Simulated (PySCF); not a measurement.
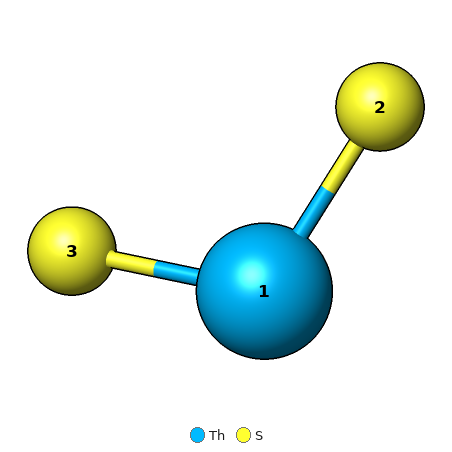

The species is neutral and a spin singlet. The geometry was computed by an optimisation with B3LYP/RSC97/def2-SVP with core potentials.

Estimate the angles S2–Th1–S3.

```
    angle  degrees
S2–Th1–S3    112.1
```

The search tried a few shapes and spins; others may lie lower.

Cost: the run behind this (3 atoms in its input) took 29 s on 4 threads (processor not recorded).
